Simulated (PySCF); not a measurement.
## EPR calculation, with input and output: Si3NH8O

Si3NH8O, multiplicity 2, SMILES [SiH3]N[SiH]O[SiH3], computed with UKS BHandHLYP, IGLO-III on N O Si, pcH-1 on H, non-relativistic, mean-field spin-orbit, GIAO (PySCF 2.14.0).

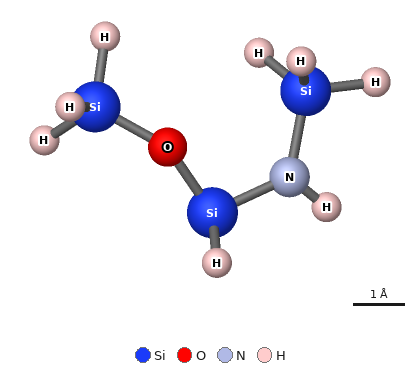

*The structure (ball-and-stick view, seen at a tilt).*

## The input
```
{"job": {"kind": "epr", "xc": "BHandHLYP"}, "charge": 0, "multiplicity": 2}
Si    -0.525573    -0.630622    -1.434486
O     -0.986202    -0.247351     0.117995
Si    -2.080694     0.429893     1.163272
N      1.194023    -0.430406    -1.374802
Si     2.071215     0.231727    -0.009817
H     -0.916033    -2.060215    -1.726625
H     -3.140996     1.160019     0.403802
H     -1.366196     1.384973     2.057756
H     -2.715939    -0.642134     1.983467
H      1.726982    -0.593795    -2.223659
H      1.562813     1.577272     0.396090
H      3.493765     0.369725    -0.446830
H      2.015603    -0.662910     1.184729
```

The first line tells a small driver script what to run in PySCF; the rest is the geometry in Å.

Hardware: 1 CPU thread, shared host.

Run as:
```bash
OMP_NUM_THREADS=1 python <driver script> task.json out
```

## What the program printed
```
UKS, coarse grid
  cycle   1  E = -1003.23728026  |g| = 5.63e-01
  cycle   2  E = -1003.16436959  |g| = 7.28e-01
  cycle   3  E = -1003.35528591  |g| = 5.83e-02
  cycle   4  E = -1003.35655823  |g| = 3.08e-02
  cycle   5  E = -1003.35692940  |g| = 8.64e-03
  cycle   6  E = -1003.35697258  |g| = 1.92e-03
  cycle   7  E = -1003.35697804  |g| = 5.20e-04
UKS, final grid
  cycle   1  E = -1003.35698329  |g| = 2.74e-04
  cycle   2  E = -1003.35698343  |g| = 1.98e-04
  cycle   3  E = -1003.35698347  |g| = 1.15e-04
  cycle   4  E = -1003.35698349  |g| = 3.76e-05
  cycle   5  E = -1003.35698349  |g| = 8.93e-06
E = -1003.35698349 Eh   <S^2> = 0.7535 (exact 0.7500)
g shifts (ppm)      1          2          3
  rmc          -160       -160       -160
  gc             75         18         64
  oz_so       -1642        141        270
  total       -1727         -2        174
hyperfine (MHz)  atom isotope    a_iso     a_fc   dipolar eigenvalues
    0  29Si    -730.16    -731.24   -133.51     63.19     70.31
    1   17O     -23.82     -23.81    -21.18     10.07     11.11
    2  29Si       0.92       0.91     -0.51     -0.02      0.53
    3   14N      19.88      19.88     -5.31     -4.90     10.21
    4  29Si       1.70       1.70     -2.13      0.74      1.39
    5    1H     239.64     239.64     -5.37     -0.51      5.88
    6    1H      -0.55      -0.55     -1.68     -1.42      3.10
    7    1H      -0.51      -0.50     -1.05     -0.92      1.97
    8    1H       0.86       0.86     -0.99     -0.93      1.92
    9    1H      -8.48      -8.50     -7.34     -3.18     10.52
   10    1H       1.11       1.11     -1.35     -1.17      2.52
   11    1H       1.15       1.15     -1.03     -0.99      2.02
   12    1H       6.91       6.91     -1.14     -0.83      1.97
```

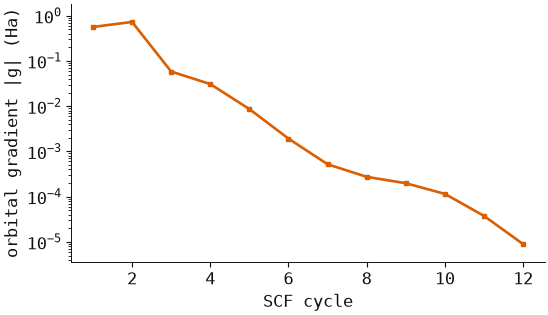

*Convergence of the self-consistent field: orbital gradient |g| against the SCF cycle.*

All cycles printed in the log are drawn one after another.

## Results in brief

```csv
quantity,value
outcome,converged
total energy,−1003.356983 hartree
⟨S²⟩,0.753
isotropic g,2.0018
wall time,83 s
peak memory,0.95 GiB
```

Hardware used: one thread of Arm Neoverse V2. The machine was shared with other jobs.
